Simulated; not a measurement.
# States layer by layer in Cs/Au(111)

The density of states of Cs/Au(111), projected onto the atoms of each layer (PBE, 6 × 6 k-points in the plane). Symbols along the top name the layers, the dashed line is the Fermi level. The brightest or darkest 1 % of values share one colour.

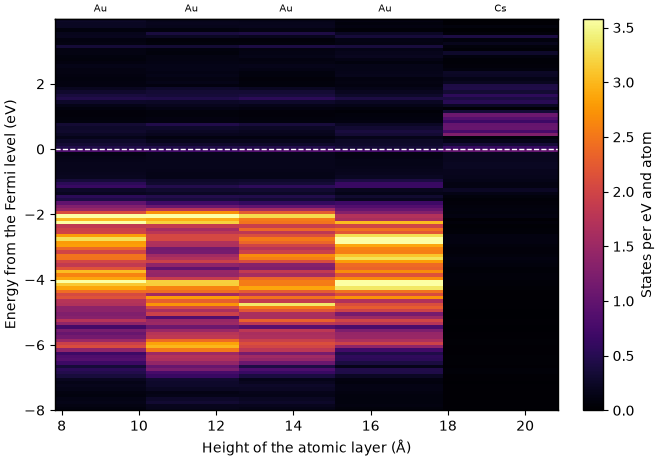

Within 1 eV of the Fermi level the Cs layer at 19.4 Å (one atom a cell, where full layers have four) has the most states, 0.48 per eV and atom, and the Au layers at 11.4 and 13.8 Å the fewest, 0.23. There is one Cs atom to 28.8 Å² of surface. Cs sits on the upper face alone, in fcc hollows; whether it would rather sit elsewhere isn't told here. The lower face is bare. Spin–orbit coupling is left out.

Unless a measurement is named, the values are calculated.

Cost of the run (relaxation of atoms and DOS, PBE, CsAu16, 17 atoms, k-mesh 6×6×1, cutoff 420 eV): 3.2 min of wall time on 4 threads of Arm Neoverse V2, shared host.
